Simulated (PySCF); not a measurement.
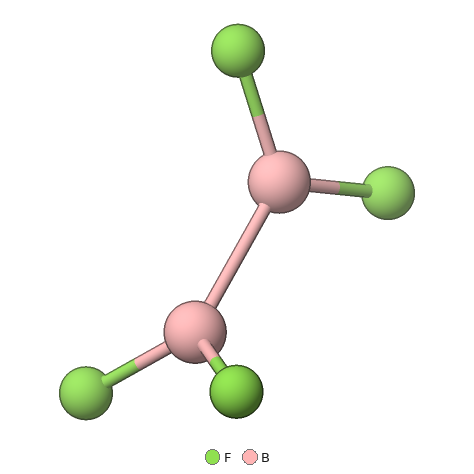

A ball-and-stick model of a molecule. Every bond is drawn as one stick, whatever its order.

Question: What is the molecular formula?

Answer: B2F4, 6 atoms: 2 boron and 4 fluorine.

Question: Count the bonded pairs by element.

Answer: 4 B–F, 1 B–B.

More results for the same structure follow; atom numbers are the same in all pictures, views and colours differ. The computed structure is the end point of a PBE0-D3(BJ)/def2-SVP optimisation. No frequency run is at hand to confirm it as a minimum.

**Geometry**

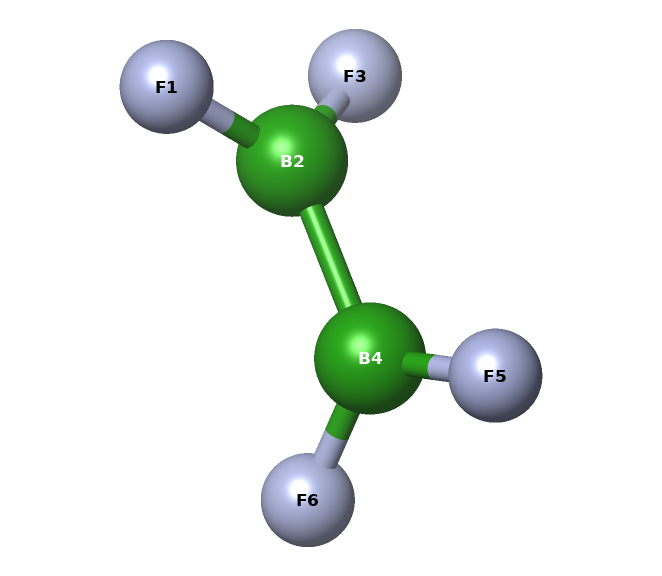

The atoms are numbered. No frequency run is at hand to confirm it as a minimum.

Which atoms are bonded, and how long are the bonds?

```csv
bond,length (Å),order
F1–B2,1.318,single
B2–F3,1.318,single
B2–B4,1.723,single
B4–F5,1.318,single
B4–F6,1.318,single
```

**Electronic properties**

No frequency run is at hand to confirm it as a minimum. Properties computed with ωB97X-D/def2-SVPD in cyclohexane (IEF-PCM) (PySCF 2.14.0). Excitations: vertical, linear response.

What does the calculation give?

- dipole moment: 0.01 D
- HOMO energy (Kohn–Sham orbital): −12.08 eV
- LUMO energy (Kohn–Sham orbital): 1.08 eV
- HOMO–LUMO gap: 13.16 eV
- mean static polarisability: 29.3 bohr³
- lowest vertical singlet excitation: 7.77 eV
- its oscillator strength: 0.054
- brightest of the 6 lowest singlets: 10.46 eV
- its oscillator strength: 0.19

**Charges**

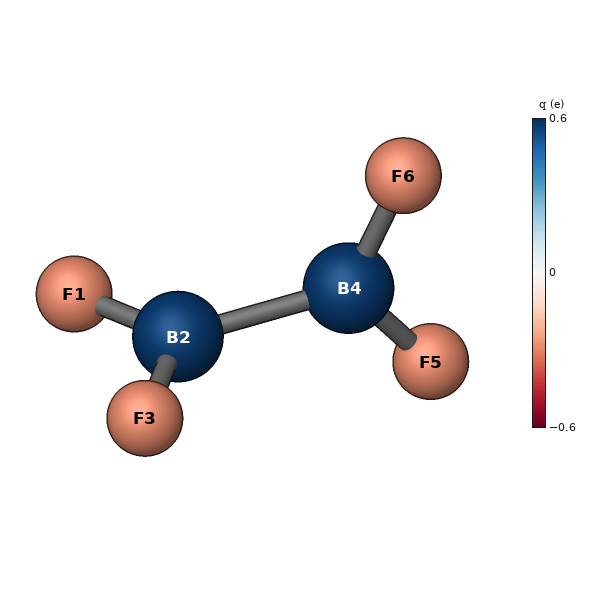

Atoms are coloured by their Mulliken charges. No frequency run is at hand to confirm it as a minimum. Properties computed with PBE0/pcSseg-1 in chloroform (IEF-PCM) (PySCF 2.14.0).

List the Mulliken charges.

| atom | value (e) |
| --- | --- |
| F1 | −0.29 |
| B2 | 0.57 |
| F3 | −0.29 |
| B4 | 0.57 |
| F5 | −0.29 |
| F6 | −0.28 |

**NMR shielding**

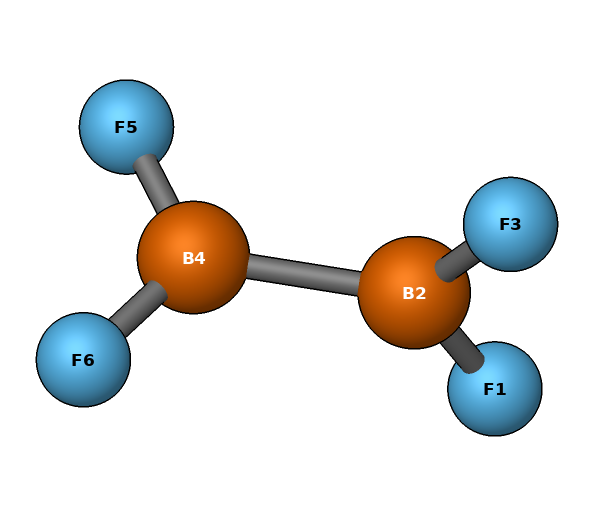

No frequency run is at hand to confirm it as a minimum. Method: GIAO PBE0/pcSseg-1 NMR shielding, non-relativistic, IEF-PCM chloroform (PySCF 2.14.0). Principal shieldings σ11 ≤ σ22 ≤ σ33, span Ω = σ33 − σ11, skew κ = 3(σiso − σ22)/Ω.

Give the shielding tensors of the B atoms.

```
  atom   σ11   σ22   σ33  σiso     Ω      κ
B2, B4  59.5  81.6  90.0  77.0  30.4  −0.45
```

Shieldings and span in ppm.

**Quadrupole coupling**

No frequency run is at hand to confirm it as a minimum. Electric field gradients from the ground-state density, PBE0/pcSseg-1 in chloroform (IEF-PCM) (PySCF 2.14.0), non-relativistic apart from any core potentials.

Give the largest field-gradient component, the quadrupole coupling constant and the asymmetry for 11B at B2 (Q = 40.59 mb).

| atom | V_zz (a.u.) | e²qQ/h (MHz) | η |
| --- | --- | --- | --- |
| B2 | 0.388 | 3.70 | 0.58 |

Mulliken values depend strongly on the basis set and can even reverse the polarity of a bond.

Wall time of the runs with 6 atoms in the input: PBE0/pcSseg-1 NMR shielding, 8.1 s; TDDFT wB97X-D/def2-SVPD, 14 s; PBE0-D3(BJ)/def2-SVP geometry optimisation, 25 s. They ran on one thread of Arm Neoverse N1. Each time covers all that its run computed. The hosts were shared with other jobs, which can slow a run.
